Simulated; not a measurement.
# Honeycomb SnTe, 2 layers from above and from the side

Honeycomb SnTe, 2 layers; a = 4.180 Å in the plane. The picture shows the structure after relaxing the atoms with PBE with D3(BJ) dispersion.

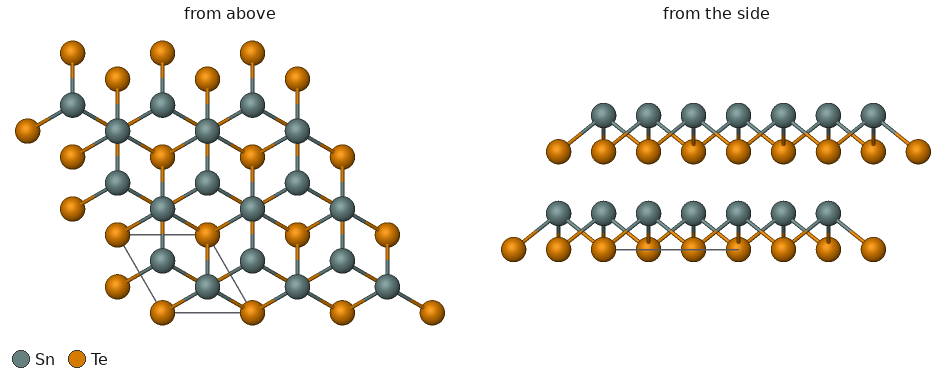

Two layers lie on one another. The gap between them, from the highest nuclei of one to the lowest of the next, measures 2.87 Å, and no bonds cross it. The closest atoms on its two sides are 3.75 Å apart. Around each Sn lie three Te, 2.94 Å away.

The run (relaxation of atoms, PBE-D3(BJ), SnTe, 4 atoms, k-mesh 12×12×1, cutoff 420 eV) took 36 s on 4 threads of Intel Xeon Platinum 8375C at 2.90GHz (Ice Lake), shared host.
